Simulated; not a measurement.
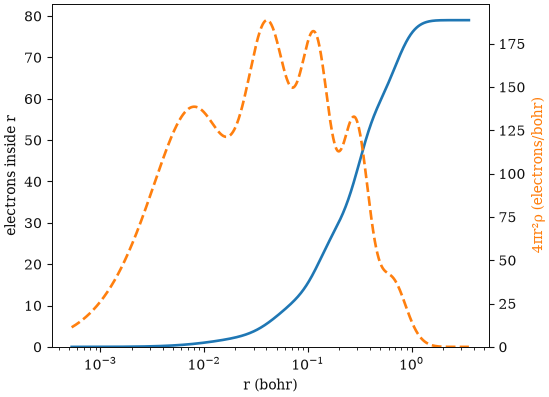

The Am¹⁶⁺ ion; electrons: [Xe] 4f14 5d10 6s1 (high spin). The calculation used the in-house radial solver at this level: scalar-relativistic Kohn-Sham, exchange-only LDA, spin-polarised, spherical densities, finite nucleus.

The plot shows the number of electrons inside radius r (solid) and the radial density 4πr²ρ (dashed).

**Read the plot.**

The count levels off at 79 electrons. Half of them lie within 0.275 bohr, 90 % within 0.791 bohr and 99 % within 1.28 bohr. The radial density has minima at 0.0164, 0.0714 and 0.199 bohr, where the count stands at 1.8, 10.8 and 30.1; these part the shells that the density resolves.

The run behind this took 22 s on one thread (processor not recorded).
